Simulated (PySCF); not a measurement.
**C5H12GeO3 (Ge(vinyl)(OMe)3): density, localisation and related maps**

Input file:

```
{"job": {"kind": "uv", "xc": "PBE0", "basis": "def2-SVPD", "ip": false, "nstates": 15}, "charge": 0, "multiplicity": 1}
Ge    -0.075136    -0.218339     0.204481
C      0.059013    -0.090715     2.113922
C      1.216855    -0.321640     2.739100
H     -0.836204     0.176025     2.687457
H      2.119400    -0.590168     2.180504
H      1.306455    -0.254502     3.829162
O      1.555391    -0.549851    -0.377197
C      1.778209    -0.874796    -1.726067
H      1.124891    -1.696669    -2.066569
H      2.825780    -1.195469    -1.837048
H      1.612783    -0.008437    -2.392314
O     -0.736414     1.247416    -0.547705
C     -0.128364     2.491735    -0.332481
H     -0.037964     2.741985     0.741838
H     -0.746445     3.270541    -0.807069
H      0.883831     2.545289    -0.774097
O     -1.105080    -1.500571    -0.425794
C     -2.464755    -1.315035    -0.719692
H     -3.089751    -1.322914     0.193046
H     -2.796778    -2.149031    -1.358084
H     -2.652488    -0.368864    -1.255004
```

Run with:

```sh
OMP_NUM_THREADS=2 python probes_run.py task.json out
```

Geometry: PBE0-D3(BJ)/def2-SVP.

All numbers below come from PBE0/def2-SVPD, SCF density, gas phase in PySCF 2.14.0.

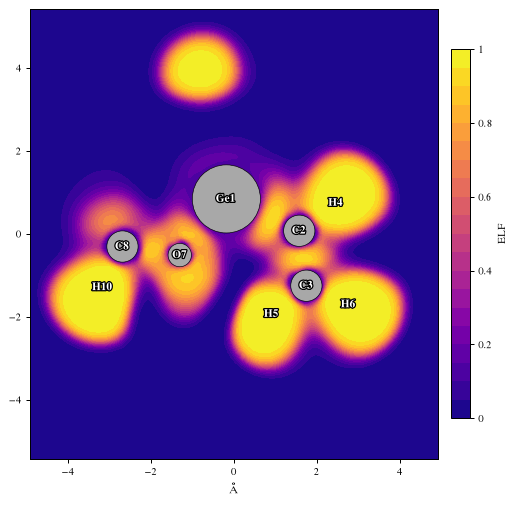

Figure 1. ELF on the plane of atoms C3, C2 and H4. Grey discs cover the atomic cores.

Describe what can be read from this map.

The plane passes through Ge, C, H and O nuclei. C–C (1.34 Å): the ELF peaks at about 0.95 between the atoms; a multiple bond. C–O (1.41 Å): the ELF peaks at about 0.90 between the atoms (a polar covalent bond). Ge–O (1.76 Å): the ELF peaks at about 0.85 in the valence shell of O, 0.6 Å from its nucleus, and is about 0.35 at the midpoint. C–Ge (1.92 Å): the ELF peaks at about 0.95 in the valence shell of C, 0.7 Å from its nucleus, and is about 0.70 at the midpoint. C–H (1.09 Å): the ELF climbs to about 1 towards the hydrogen, as it does in any bond to H (an ordinary covalent bond to hydrogen). The ELF also peaks beside O7, away from the bonds: lone-pair regions.

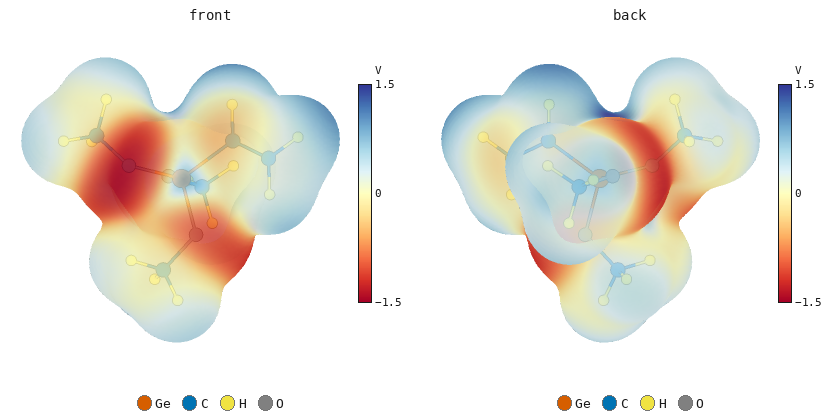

Figure 2. The electrostatic potential painted on the density surface at 0.002 e/bohr³, seen from the front and from behind; the colour scale runs from red (negative) to blue (positive).

Describe the electrostatic potential map.

The most negative region (about −1.4 V, or −32 kcal/mol for a unit charge) lies over O17, the most positive (about +1.3 V, or +30 kcal/mol for a unit charge) over Ge1. O17 is a likely acceptor of a hydrogen bond.

The TDDFT PBE0/def2-SVPD run behind this (21 atoms in its input) took 3 min of wall time on 2 threads of Intel Xeon Platinum 8259CL, with a peak memory of 1.9 GiB. The host was shared with other jobs.
